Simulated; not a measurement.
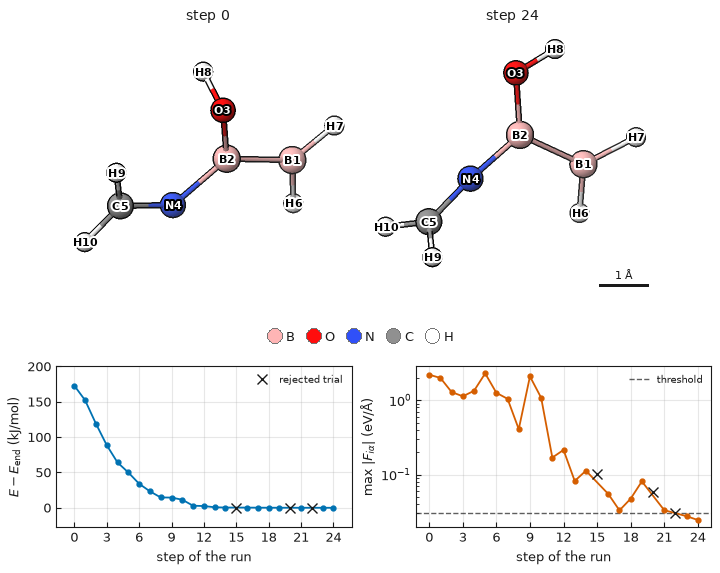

First and last geometry of a relaxation of CH₅B₂NO (coarse preliminary run), with the history of the run. A ball-and-stick model, seen at a tilt.

The start comes from a force field.

The calculation used RKS PBE-D4/def2-SVP. (force threshold 0.03 eV/Å; at most 200 steps)

Question: Did the run converge, and what did it change?

Answer: It converged. Over 21 accepted moves (24 points after the start) the energy falls by 172.9 kJ/mol. The largest force component goes from 2.2 to 0.025 eV/Å. The line search rejected the trial steps at points 15, 20, 22 of the run, counted from 0. The atom that moves furthest after the best rigid fit is H9 (1.77 Å). Largest moves by element: H 1.77 Å, O 0.90 Å, N 0.74 Å, B 0.55 Å, C 0.34 Å. Some distances before and after: B1–H7 1.137 → 1.226 Å, B2–N4 1.475 → 1.392 Å, C5–H9 1.063 → 1.117 Å, B2–O3 1.440 → 1.390 Å. Among the angles between lasting bonds that change: B2–N4–C5 127.8° → 175.1°, B1–B2–N4 124.0° → 115.6°, B2–B1–H6 115.3° → 122.7°. Among other motions, groups turn about B2–O3 by about 90°. The run took 27 s on 2 threads of AMD EPYC 9B14, with other jobs on the host.
